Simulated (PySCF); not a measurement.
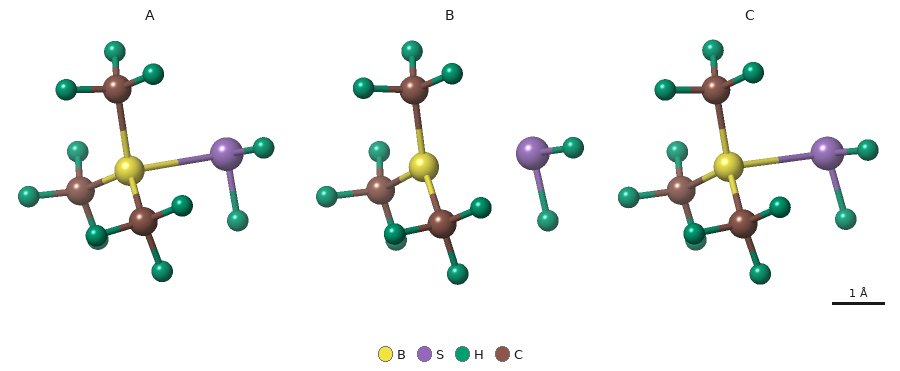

3 geometries from one relaxation of C₃H₁₁BS, in shuffled order. Style: ball-and-stick. Shown at a tilt.

The start comes from GFN1-xTB. Its atoms were then displaced at random by about 0.03 Å.

Method: PBE0-D3(BJ)/def2-SVP geometry optimisation, gas phase in PySCF 2.14.0, density-fitted response routines. 

Q: Order the frames from highest to lowest energy.

A: A, C, B. They are steps 0, 3, 10, at +15.0 kcal/mol, +0.38 kcal/mol relative to the last. The energy falls by 15.0 kcal/mol in 10 geometry steps. The largest move after the best rigid fit is that of an H atom, 0.24 Å. By element the largest moves are H 0.24 Å, B 0.17 Å, S 0.16 Å, C 0.08 Å. Among the contacts that change: B–S 2.110 → 2.397 Å, B–C 1.711 → 1.596 Å, C–H 1.035 → 1.103 Å, C–H 1.153 → 1.102 Å. Bond angles that change, for instance: B–C–H 104.5° → 114.4°, H–C–H 115.1° → 106.0°, C–B–C 109.1° → 117.3°.

The PBE0-D3(BJ)/def2-SVP geometry optimisation behind this (16 atoms in its input) needed 2.9 min (wall time) on one thread of AMD EPYC, with a peak memory of 0.54 GiB. The host was shared, so the time is rough.
